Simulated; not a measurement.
# Single-point calculation, with input and output: AlNH3O

AlNH3O, multiplicity 2, computed with RPA (PBE0)/def2-SVPD, UKS.

The geometry comes from this level: PBE0-D4/def2-TZVP.

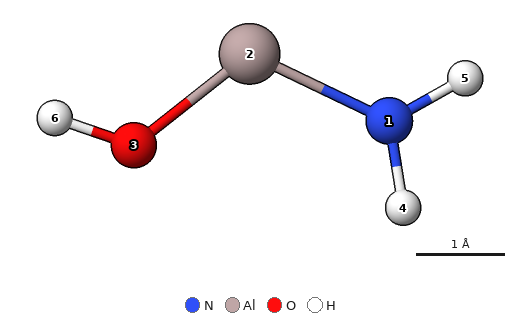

The structure (ball-and-stick view, seen on its broad side; atoms are numbered from 1 in the order of the input). Sticks mark near contacts. Bond lengths as drawn: Al–N 1.77 Å, Al–O 1.71 Å, H–N 1.01 Å and H–O 0.96 Å.

## Input file
```yaml
crystal:
  periodic: [false, false, false]
  atoms:
    - symbol: N
      position_ang: [-0.923900, 0.240200, -0.760800]
    - symbol: Al
      position_ang: [0.595200, 0.601300, 0.070700]
    - symbol: O
      position_ang: [1.194100, -0.618500, 1.101200]
    - symbol: H
      position_ang: [-1.434300, -0.623600, -0.657200]
    - symbol: H
      position_ang: [-1.394700, 0.861600, -1.396800]
    - symbol: H
      position_ang: [2.005700, -0.525100, 1.596800]
basis:
  gaussian: {orbitals: def2-SVPD}
magnetization: {spin_polarized: true, initial_magnetization: 1}
accuracy: high
hamiltonian: {xc: {name: PBE0}}
correlation: {method: rpa, frozen_orbitals: {Al: 5, H: 0, "N": 1, O: 1}}
```

Run on 1 thread of Arm Neoverse V1, 24 GiB of memory available, shared host.

Launched with:
```bash
dft run job.yaml --threads 1 --pin off --max-ram 3480MiB --events-out events.jsonl --progress --plain --runs-dir runs
```

## Output
```
Functional definition: PBE0
  name "PBE0"
  parameter a = 0.25
  parameter kappa = 0.804
  parameter beta = 0.06672455060314922
  exchange = (1 - a)*pbe_x(kappa = kappa, mu = beta*pi^2/3) + a*exact_x
  correlation = pbe_c(beta = beta)
1783 factors; integrals over basis functions are off by at most 3.5e-9 eV
mean field evaluation 1: about -10161.0699 eV, gradient 5.4e1 eV
mean field evaluation 2: about -10161.1414 eV, gradient 5.4e1 eV
mean field evaluation 4: about -10172.2131 eV, gradient 1.0e1 eV
mean field evaluation 8: about -10172.6914 eV, gradient 7.9e-1 eV
mean field evaluation 16: about -10172.6952 eV, gradient 2.4e-4 eV
mean field evaluation 32: about -10159.4217 eV, gradient 4.2e1 eV
mean field -10172.69524038 eV, -373.8396547835 hartree, gradient 5.1e-8 eV, S^2 0.751778; 1 other end points of the search recorded, 0 dependent functions left out
7 core orbitals not correlated: weight in the atoms' cores, before any rotation towards them, 1.000 or more for the frozen orbitals, at most 0.000 for the correlated occupied ones
reference -10146.08466374 eV, -372.8617341293 hartree; 9, 8 occupied and 75, 76 virtual orbitals, 1783 factors
Total energy: -10162.84158398 eV, -373.4775395898 hartree
```

## Results in brief

```tsv
quantity	value
outcome	converged
total energy	−373.477540 hartree
SCF energy	−373.839655 hartree
correlation energy	−0.615805 hartree
basis functions	91
⟨S²⟩	0.752
SCF solution under orbital rotations	stable
wall time	17 s
peak memory	0.48 GiB
```
